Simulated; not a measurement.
# Mg/GaN/Mg: the effect of an inserted layer, part 6 of 6

Aim: how does a layer inserted at one face change the conductance of Mg/GaN/Mg? Both electrodes are Mg hcp(0001); the barrier is GaN wurtzite(0001) (whole bilayers). In the first transport cell, after relaxation, the nearest pair of electrode and barrier is Mg–N at 2.45 Å, at a slant, at the lower face and Mg–Ga at 2.99 Å, at a slant, at the upper one. Added layers are forced onto the same net, whatever their own spacing. All share a net of side 3.22 Å, which strains the lower electrode by +0.9 % and the barrier by +0.0 %, against typed lattice constants near PBE's. The first steps treat the bulk electrodes alone.

PBE DFT, plane waves, PAW files (the session's first sound run).

So far, transmission at the Fermi level (a spin, zone mean): step 4 (transmission over a wide range of energy, inserted clean, atomic planes in the …) 0.0192; step 5 (conductance, inserted clean, atomic planes in the barrier 8) 0.0192; step 7 (T(E) of the junction, inserted 1 monolayer of Pd at the left face, gap between …) 0.00655; step 8 (conductance on a fine mesh, inserted 1 monolayer of Pd at the left face, gap …) 0.00647. Also channels of the lower lead: step 4 0.882; step 5 0.901.

**9. Relaxation, 17 atoms, inserted 1 monolayer of Pt at the left face**

This step: PBE DFT, plane waves, PAW files.

System of this step: Mg/1 monolayer of Pt/GaN/Mg. The cell holds 17 atoms: 8 Mg, 1 Pt, 4 N and 4 Ga. Cell: a = 3.220 Å, b = 3.220 Å, c = 45.123 Å, α = 90.0°, β = 90.0°, γ = 120.0°. Vacuum lies along c.

The new interface needs a relaxation of its own, since bond lengths at the faces set the dipole and the overlap. A short slab in vacuum serves: only the barrier and the layers next to it are taken over, and later cells can add or drop layers in the barrier's middle. The dipole correction removes the field that unlike faces would set up across the vacuum.

File input.yaml:

```yaml
crystal:
  lattice:
    - [3.22, 0.0, 0.0]
    - [-1.61, 2.7886018002, 0.0]
    - [0.0, 0.0, 45.1228157995]
  atoms:
    - { symbol: Mg, position: [0.33333333, 0.66666667, 0.1772939002] }
    - { symbol: Mg, position: [0.0, 0.0, 0.2344250185] }
    - { symbol: Mg, position: [0.33333333, 0.66666667, 0.2915561368] }
    - { symbol: Mg, position: [0.0, 0.0, 0.3486872551] }
    - { symbol: Pt, position: [0.33333333, 0.66666667, 0.3956798944] }
    - { symbol: "N", position: [0.66666667, 0.33333333, 0.4200578057] }
    - { symbol: Ga, position: [0.0, 0.0, 0.4343414887] }
    - { symbol: "N", position: [0.0, 0.0, 0.478121558] }
    - { symbol: Ga, position: [0.66666667, 0.33333333, 0.492405241] }
    - { symbol: "N", position: [0.66666667, 0.33333333, 0.5361853103] }
    - { symbol: Ga, position: [0.0, 0.0, 0.5504689933] }
    - { symbol: "N", position: [0.0, 0.0, 0.5942490626] }
    - { symbol: Ga, position: [0.66666667, 0.33333333, 0.6085327456] }
    - { symbol: Mg, position: [0.0, 0.0, 0.6513127449] }
    - { symbol: Mg, position: [0.33333333, 0.66666667, 0.7084438632] }
    - { symbol: Mg, position: [0.0, 0.0, 0.7655749815] }
    - { symbol: Mg, position: [0.33333333, 0.66666667, 0.8227060998] }
kpoints:
  mp_grid: { grid: [8, 8, 1] }
scf:
  occupations: { method: fermi_dirac, width: 0.1 }
  max_iter: 150
hamiltonian:
  xc: pbe
efield:
  axis: 3
  dipole_correction: true
relax:
  f_tol: 0.04
  max_steps: 60
output:
  forces: true
```

Command:

```console
$ dft run input.yaml --threads 4 --pin off --max-ram 10240MiB --backend cpu --events-out ev --progress --plain --runs-dir out
```

Numbers of over 12 decimals in the logs are rounded to 6 here.

What it wrote:

```text
[...]
Crystal: 17 atoms, lattice volume = 405.171 Å³
Basis set: ecut = 420 eV, 8047 PW (Γ), exchange–correlation on 48×48×640 points (8 copies of the dense FFT grid, shifted against one another)
Bands: 102, of which v1, the nominal top of the filled ones, is band 85 counted from 1 (84 counted from 0)
Symmetry: 6 space group operations
[...]
- { symbol: N, position: [2.3876728573228098e-17, 1.9592171018235222e-17, 0.597040] }
    - { symbol: Ga, position: [0.666667, 0.333333, 0.611688] }
    - { symbol: Mg, position: [4.687508249839333e-17, 1.9592171018235222e-17, 0.664038] }
    - { symbol: Mg, position: [0.333333, 0.666667, 0.722296] }
    - { symbol: Mg, position: [4.9752320172922035e-17, 1.9592171018235222e-17, 0.779543] }
    - { symbol: Mg, position: [0.333333, 0.666667, 0.837061] }
[key lines of the parts left out:]
SCF converged after 6 iterations
Free energy (F): -44582.697594 eV
Fermi energy:    4.651766 eV
Dipole field:    D = 0.000372 V/Å  (p = 0.000833 e·Å, saw-weighted, corrected)
Work function:   Φ+ = 3.7764 eV (in doubt: plateau slope 1.2e-2 eV/Å)   Φ− = 3.7930 eV (in doubt: plateau slope 1.3e-2 eV/Å)
```

Run time: 87 s. Hardware: 4 threads of Arm Neoverse V1, shared host; peak memory 1.3 GiB; 5.7 min of CPU time.

Step by step:

```
step  energy less that of the first step (eV)  largest force component (eV/Å)
   1                                   0.0000                          5.8761
   2                                  -1.2719                          3.7111
   3                                  -1.9971                          1.3405
   4                                  -2.3301                          0.3572
   5                                  -2.4807                          0.1363
   6                                  -2.5438                          0.1237
   7                                  -2.5599                          0.4394
   8                                  -2.5708                          0.0385
   9                                  -2.5708                          0.0369
```

The run keeps the 6 symmetry operations that it works with, so distortions that break them were not tested.

The atoms that moved most (Å):

```
atom     dx     dy      dz  length
 Pt5  0.000  0.000  -0.857   0.857
 Mg1  0.000  0.000  -0.684   0.684
 Mg3  0.000  0.000  -0.678   0.678
 Mg2  0.000  0.000  -0.664   0.664
Mg17  0.000  0.000   0.648   0.648
Mg16  0.000  0.000   0.630   0.630
Mg15  0.000  0.000   0.625   0.625
Mg14  0.000  0.000   0.574   0.574
```

The largest force component on a free atom ends at 0.037 eV/Å. At one or more of this run's solves the program warned of density in the dipole ramp over its bound, where dipole, forces and levels can be off.

**10. T(E) of the junction, inserted 1 monolayer of Pt at the left face, gap between the electrodes 14.8 Å**

This step: PBE DFT, plane waves, PAW files; ballistic transmission by layer matching between semi-infinite leads.

System of this step: Mg/1 monolayer of Pt/GaN/Mg. The cell holds 31 atoms: 22 Mg, 1 Pt, 4 N and 4 Ga. Cell: a = 3.220 Å, b = 3.220 Å, c = 80.475 Å, α = 90.0°, β = 90.0°, γ = 120.0°. Regions: left electrode, 11 atoms (11 Mg); barrier, 9 atoms (1 Pt, 4 N and 4 Ga); right electrode, 11 atoms (11 Mg). Vacuum lies along c.

A wide window again for the changed junction, to set beside the clean one.

File input.yaml:

```yaml
crystal:
  lattice:
    - [3.22, 0.0, 0.0]
    - [-1.61, 2.7886018002, 0.0]
    - [0.0, 0.0, 80.4754806975]
  atoms:
    - { symbol: Mg, position: [0.0, 0.0, 0.0869830157] }
    - { symbol: Mg, position: [0.33333333, 0.66666667, 0.1189880052] }
    - { symbol: Mg, position: [0.0, 0.0, 0.1509929948] }
    - { symbol: Mg, position: [0.33333333, 0.66666667, 0.1829979843] }
    - { symbol: Mg, position: [0.0, 0.0, 0.2150029739] }
    - { symbol: Mg, position: [0.33333333, 0.66666667, 0.2470079634] }
    - { symbol: Mg, position: [0.0, 0.0, 0.279012953] }
    - { symbol: Mg, position: [0.33333333, 0.66666667, 0.3110179425] }
    - { symbol: Mg, position: [0.0, 0.0, 0.3430229321] }
    - { symbol: Mg, position: [0.33333333, 0.66666667, 0.3750279216] }
    - { symbol: Mg, position: [0.0, 0.0, 0.4084452572] }
    - { symbol: Pt, position: [0.33333333, 0.66666667, 0.4311919041] }
    - { symbol: "N", position: [0.66666667, 0.33333333, 0.4578118974] }
    - { symbol: Ga, position: [0.0, 0.0, 0.4644687394] }
    - { symbol: "N", position: [0.0, 0.0, 0.4898017319] }
    - { symbol: Ga, position: [0.66666667, 0.33333333, 0.4971489648] }
    - { symbol: "N", position: [0.66666667, 0.33333333, 0.5222482152] }
    - { symbol: Ga, position: [0.0, 0.0, 0.5296791266] }
    - { symbol: "N", position: [0.0, 0.0, 0.5547410004] }
    - { symbol: Ga, position: [0.66666667, 0.33333333, 0.5629539705] }
    - { symbol: Mg, position: [0.0, 0.0, 0.5923068972] }
    - { symbol: Mg, position: [0.33333333, 0.66666667, 0.6249720784] }
    - { symbol: Mg, position: [0.0, 0.0, 0.6569770679] }
    - { symbol: Mg, position: [0.33333333, 0.66666667, 0.6889820575] }
    - { symbol: Mg, position: [0.0, 0.0, 0.720987047] }
    - { symbol: Mg, position: [0.33333333, 0.66666667, 0.7529920366] }
    - { symbol: Mg, position: [0.0, 0.0, 0.7849970261] }
    - { symbol: Mg, position: [0.33333333, 0.66666667, 0.8170020157] }
    - { symbol: Mg, position: [0.0, 0.0, 0.8490070052] }
    - { symbol: Mg, position: [0.33333333, 0.66666667, 0.8810119948] }
    - { symbol: Mg, position: [0.0, 0.0, 0.9130169843] }
kpoints:
  mp_grid: { grid: [12, 12, 1] }
scf:
  occupations: { method: fermi_dirac, width: 0.1 }
  max_iter: 150
hamiltonian:
  xc: pbe
output:
  transmission:
    kmesh: [12, 12]
    e_range: [-2, 3]
    de: 0.1
    leads: [[4, 6], [25, 27]]
  dos: { projected: true, e_range: [-6, 5], de: 0.05 }
  write_potential: true
  write_density: true
  volumetric_format: npy
```

What it wrote:

```text
[...]
Crystal: 31 atoms, lattice volume = 722.613 Å³
Basis set: ecut = 420 eV, 14357 PW (Γ)
Bands: 186, of which v1, the nominal top of the filled ones, is band 155 counted from 1 (154 counted from 0)
Symmetry: 6 space group operations
[...]
k-points: 19 of 144 (time reversal used)
[...]
--- Transmission ---
  basis      : 85 plane waves across, 71 finite elements along
  points     : 19, standing for a mesh of 12 x 12
[...]
channels       : 8.819444e-1 a spin
[...]
slowest decay  : 0.0170 /Å at (0.2500, 0.0000)
[...]
channels       : 8.819444e-1 a spin
[...]
slowest decay  : 0.0170 /Å at (0.2500, 0.0000)
  junction   : crystal 0 to crystal 1, 20.47 to 58.61 Å
    transmission   : 1.157427e-2 a spin
[...]
[key lines of the parts left out:]
SCF converged after 10 iterations
Free energy (F): -71516.009833 eV
Fermi energy:    5.161134 eV
```

Run time: 3.7 min. Hardware: 4 threads; peak memory 4.3 GiB; 14 min of CPU time.

One spin. The transmission, zone mean by energy, zero at the Fermi level:

```
energy (eV)  transmission, zone mean
    -2.0000                    0.134
    -1.8000                    0.166
    -1.7000                    0.248
    -1.5000                    0.174
    -1.3000                   0.0725
    -1.2000                    0.132
    -1.0000                   0.0202
    -0.8000                   0.0134
    -0.5000                   0.0707
    -0.3000                   0.0163
     0.0000                   0.0116
     0.2000                  0.00797
     0.5000                  0.00555
     0.7000                  0.00607
     1.0000                  0.00788
     1.2000                  0.00990
     1.5000                   0.0151
     1.7000                   0.0204
     2.0000                   0.0327
     2.2000                   0.0426
     2.5000                   0.0506
     2.7000                   0.0607
     3.0000                    0.103
```

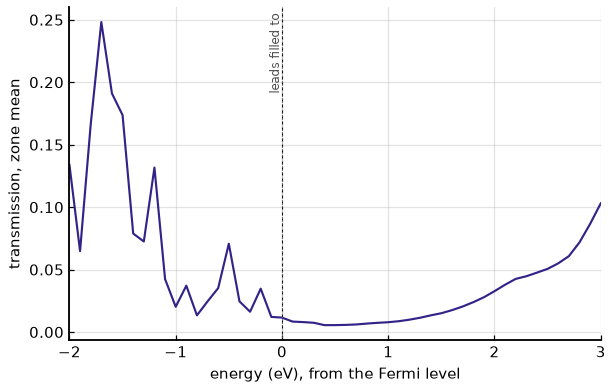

Transmission, zone mean against energy.

At the Fermi level the transmission is 0.012, as a zone mean for one spin on this coarse mesh. In the worse lead the potential repeats within 25.2 meV, which the program flags as too much for a lead, so G carries that doubt.

**11. Conductance on a fine mesh, inserted 1 monolayer of Pt at the left face, gap between the electrodes 14.8 Å**

The conductance of the changed junction, on the mesh and energies of the first conductance run.

Changes to input.yaml since step 10:

```diff
@@ -46,9 +46,5 @@
   transmission:
-    kmesh: [12, 12]
-    e_range: [-2, 3]
-    de: 0.1
+    kmesh: [30, 30]
+    e_range: [-0.26, 0.27]
+    de: 0.0375
     leads: [[4, 6], [25, 27]]
-  dos: { projected: true, e_range: [-6, 5], de: 0.05 }
-  write_potential: true
-  write_density: true
-  volumetric_format: npy
```

What it wrote:

```text
[...]
Crystal: 31 atoms, lattice volume = 722.613 Å³
Basis set: ecut = 420 eV, 14357 PW (Γ)
Bands: 186, of which v1, the nominal top of the filled ones, is band 155 counted from 1 (154 counted from 0)
Symmetry: 6 space group operations
[...]
k-points: 19 of 144 (time reversal used)
[...]
channels       : 9.011111e-1 a spin
[...]
slowest decay  : 0.0130 /Å at (0.2333, 0.1000)
[...]
filled         : 33.7 meV under the level at which it is neutral
    channels       : 9.011111e-1 a spin
[...]
slowest decay  : 0.0122 /Å at (0.2333, 0.1000)
  junction   : crystal 0 to crystal 1, 20.47 to 58.61 Å
    transmission   : 1.108930e-2 a spin
[...]
resistance     : 1.0313e-1 Ω µm² beyond half of each lead's own
[key lines of the parts left out:]
SCF converged after 10 iterations
Free energy (F): -71516.009833 eV
Fermi energy:    5.161134 eV
```

The job ended after 5.5 min (4 threads; peak memory 3.7 GiB).

One spin. The transmission, zone mean by energy, zero at the Fermi level:

```
energy (eV)  transmission, zone mean
     -0.260                   0.0161
     -0.223                   0.0181
     -0.185                   0.0302
     -0.147                   0.0154
     -0.110                   0.0128
     -0.072                   0.0117
     -0.035                   0.0116
      0.003                   0.0111
      0.040                   0.0106
      0.077                  0.00980
      0.115                  0.00955
      0.152                  0.00929
      0.190                  0.00916
      0.228                  0.00766
      0.265                  0.00695
```

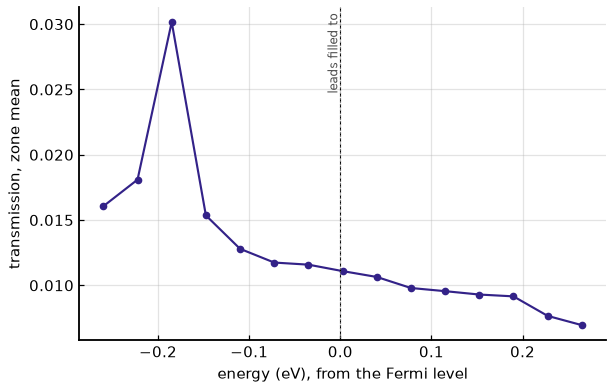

Transmission, zone mean against energy.

G = 9.6e12 S/m² (1/G = 0.104 Ω µm²), 0.58 times the clean junction. The largest error estimate is 11 %, from the leads' potential steps. In the worse lead the potential repeats within 25.2 meV, which the program flags as too much for a lead, so G carries that doubt.

**12. The runs side by side**

This step: Conductance with and without an inserted layer.

No new run: the results side by side.

Ladder, by row:

```
                             level        run  G (S/m²)  resistance beyond half of each lead's own (Ω µm²)  core seconds
                             clean  converged   1.65e13                                             0.0593         961.8
1 monolayer of Pd at the left face  converged   5.70e12                                             0.1741          1069
1 monolayer of Pt at the left face  converged   9.58e12                                             0.1031          1064
```

**13. The same cell, other settings**

This step: PBE DFT, plane waves, PAW files; ballistic transmission by layer matching between semi-infinite leads; changed: basis.xc_grid = 4, scf.mixing.preconditioner = "ldos", basis.ecutwfc = "350 eV".

System of this step: Mg/GaN/Mg. The cell holds 30 atoms: 22 Mg, 4 N and 4 Ga. Its edges and angles: a = 3.220 Å, b = 3.220 Å, c = 78.140 Å, α = 90.0°, β = 90.0°, γ = 120.0°. Regions: left electrode, 11 atoms (11 Mg); barrier, 8 atoms (4 N and 4 Ga); right electrode, 11 atoms (11 Mg). Vacuum lies along c.

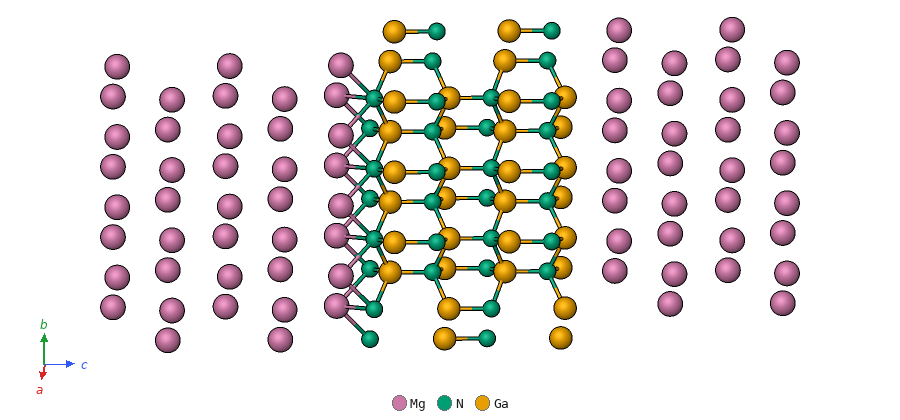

The cell of this step (magnesium pink, nitrogen teal, gallium orange). Drawn is a stretch of 31 Å of the 64 Å that the atoms span along c, seen along the normal of the bc plane, with neighbouring cells across it. Bonds to atoms that aren't drawn are left out.

This run repeats an earlier one, its twin (the spectrum run, 8 atomic planes between the electrodes, clean), with three settings changed (scf.mixing.preconditioner, basis.xc_grid, basis.ecutwfc; files written aside). It is meant to test whether the numerical route changes the result or only the time and whether the cutoff is converged. Where the input is shown as a difference, that is against the step before, not the twin.

File input.yaml:

```yaml
crystal:
  lattice:
    - [3.22, 0.0, 0.0]
    - [-1.61, 2.7886018002, 0.0]
    - [0.0, 0.0, 78.139562572]
  atoms:
    - { symbol: Mg, position: [0.0, 0.0, 0.0895833016] }
    - { symbol: Mg, position: [0.33333333, 0.66666667, 0.122545054] }
    - { symbol: Mg, position: [0.0, 0.0, 0.1555068065] }
    - { symbol: Mg, position: [0.33333333, 0.66666667, 0.188468559] }
    - { symbol: Mg, position: [0.0, 0.0, 0.2214303114] }
    - { symbol: Mg, position: [0.33333333, 0.66666667, 0.2543920639] }
    - { symbol: Mg, position: [0.0, 0.0, 0.2873538163] }
    - { symbol: Mg, position: [0.33333333, 0.66666667, 0.3203155688] }
    - { symbol: Mg, position: [0.0, 0.0, 0.3532773213] }
    - { symbol: Mg, position: [0.33333333, 0.66666667, 0.3862390737] }
    - { symbol: Mg, position: [0.0, 0.0, 0.4183913122] }
    - { symbol: "N", position: [0.33333333, 0.66666667, 0.4387499197] }
    - { symbol: Ga, position: [0.66666667, 0.33333333, 0.4489064651] }
    - { symbol: "N", position: [0.66666667, 0.33333333, 0.4737543207] }
    - { symbol: Ga, position: [0.33333333, 0.66666667, 0.4824899557] }
    - { symbol: "N", position: [0.33333333, 0.66666667, 0.5073718352] }
    - { symbol: Ga, position: [0.66666667, 0.33333333, 0.516133048] }
    - { symbol: "N", position: [0.66666667, 0.33333333, 0.5410613665] }
    - { symbol: Ga, position: [0.33333333, 0.66666667, 0.5505300572] }
    - { symbol: Mg, position: [0.66666667, 0.33333333, 0.5805105368] }
    - { symbol: Mg, position: [0.0, 0.0, 0.6137609263] }
    - { symbol: Mg, position: [0.66666667, 0.33333333, 0.6467226787] }
    - { symbol: Mg, position: [0.0, 0.0, 0.6796844312] }
    - { symbol: Mg, position: [0.66666667, 0.33333333, 0.7126461837] }
    - { symbol: Mg, position: [0.0, 0.0, 0.7456079361] }
    - { symbol: Mg, position: [0.66666667, 0.33333333, 0.7785696886] }
    - { symbol: Mg, position: [0.0, 0.0, 0.811531441] }
    - { symbol: Mg, position: [0.66666667, 0.33333333, 0.8444931935] }
    - { symbol: Mg, position: [0.0, 0.0, 0.877454946] }
    - { symbol: Mg, position: [0.66666667, 0.33333333, 0.9104166984] }
kpoints:
  mp_grid: { grid: [12, 12, 1] }
scf:
  occupations: { method: fermi_dirac, width: 0.1 }
  max_iter: 150
  mixing: { preconditioner: ldos }
hamiltonian:
  xc: pbe
output:
  transmission:
    kmesh: [12, 12]
    e_range: [-4, 2]
    de: 0.1
    leads: [[4, 6], [24, 26]]
  dos: { projected: true, e_range: [-6, 5], de: 0.05 }
  write_potential: true
  write_density: true
  volumetric_format: npy
basis:
  xc_grid: 4
  ecutwfc: "350 eV"
```

What it wrote:

```text
Warning: basis.ecutwfc = 350 eV is below the records' recommended 420 eV, and the density's cutoff is lower with it unless basis.ecutrho_ratio is high enough to keep the records' density cutoff: compare with a run at a higher cutoff
[...]
Crystal: 30 atoms, lattice volume = 701.638 Å³
Basis set: ecut = 350 eV, 10295 PW (Γ), exchange–correlation on 80×80×1920 points (64 copies of the dense FFT grid, shifted against one another)
Bands: 176, of which v1, the nominal top of the filled ones, is band 146 counted from 1 (145 counted from 0)
Symmetry: 6 space group operations
[...]
k-points: 19 of 144 (time reversal used)
[...]
SCF iter   1: F=—  HF=-58993.976877 eV  |F-HF|=—  |Δ(HF+E_count)|=         —  Δρ=3.49e-3  dr2=2.72e1  ethr=1.77e-3  ⟨swp⟩=8.2  Hψ=13627  notcnv=0  defer=120
[...]
SCF iter  10: F=-58993.836905 eV  HF=-58993.836905 eV  |F-HF|=1.98e-8  |Δ(HF+E_count)|=   1.62e-9  Δρ=1.18e-6  dr2=3.10e-8  ethr=3.42e-11  ⟨swp⟩=14.2  Hψ=10702  notcnv=0
SCF 1 converged in 10 iterations: F = -58993.836905 eV  dr2 = 3.10e-8
[...]
transmission: 135 of 1349 steps passed
transmission: 271 of 1349 steps passed
[...]
transmission: 1349 of 1349 steps passed
[...]
SCF converged after 10 iterations
Free energy (F): -58993.836905 eV
[...]
Internal energy: -58993.493500 eV  (E = F + TS)
E sigma→0 (E₀):  -58993.665202 eV
Entropy (-TS):   -0.343405 eV (-11.447 meV/atom)
Fermi energy:    5.053311 eV
[...]
--- Band table (eV; the first three rows and the last of 19) ---
  k-point 0: bands = [... 142 lower, 3.1447, 3.3021, 3.3021, 3.5000, 3.6702, 4.3367, 4.6889, 5.0221, ... 26 higher]
  k-point 1: bands = [... 142 lower, 2.9530, 3.2253, 3.2907, 3.6482, 3.8074, 4.5887, 4.8351, 5.2826, ... 26 higher]
  k-point 2: bands = [... 142 lower, 3.0174, 3.2219, 3.5888, 4.0192, 4.1465, 5.0196, 5.2100, 5.8275, ... 26 higher]
  k-point 18: bands = [... 142 lower, 4.8406, 4.9139, 4.9346, 4.9814, 5.0250, 5.0389, 5.1343, 5.1393, ... 26 higher]
--- Transmission ---
  basis      : 61 plane waves across, 71 finite elements along
  points     : 19, standing for a mesh of 12 x 12
[...]
channels       : 8.819444e-1 a spin
[...]
slowest decay  : 0.0172 /Å at (0.2500, 0.0000)
[...]
channels       : 8.819444e-1 a spin
[...]
slowest decay  : 0.0167 /Å at (0.2500, 0.0000)
  junction   : crystal 0 to crystal 1, 19.29 to 55.10 Å
    transmission   : 1.923585e-2 a spin
[...]
```

The job ended after 2.6 min (4 threads; peak memory 3.5 GiB; 10 min of CPU time).

This number moved little. The transmission at the Fermi level, both spins, is 0.0385 against 0.0383 in the twin: no change within 1 %, at 0.76 times the CPU time.

The two runs compared:

```
                                           quantity   this run  sound run  difference
                                   free energy (eV)  -58993.84  -58994.13       0.289
                                  Fermi energy (eV)     5.0533     5.0534     -5.0e-5
transmission at the Fermi level (a spin, zone mean)   0.019236   0.019168      6.7e-5
```

**14. Outcome**

```json
{
 "conductance, clean": "1.6e13 S/m²",
 "conductance, 1 monolayer of Pd at the left face": "5.7e12 S/m²",
 "conductance, 1 monolayer of Pt at the left face": "9.6e12 S/m²"
}
```

What this shows: With 1 monolayer of Pd at the left face the conductance is 0.35 times that of the clean junction. With 1 monolayer of Pt at the left face the conductance is 0.58 times that of the clean junction. The program's largest error estimate on these conductances is 12 %, from the leads' potential steps. In 3 of these 3 runs a lead's potential steps by more than 25 meV, which the program flags as too much. No spin-orbit coupling, phonons, disorder or image charges enter; the interfaces are ordered, one cell wide and lattice-matched by strain. Semilocal gaps are too small, which can bring a band edge of the barrier nearer to the Fermi level than it is.

[Logs are printed without paths, hosts, clocks, repeated set-up lines and the standing remarks that a program may print on its own settings, such as how far it seeks lower states.]

[Hosts, paths, dates, database ids (printed as entryN), source tags and the programs' standing remarks are cut or masked in the printed files.]
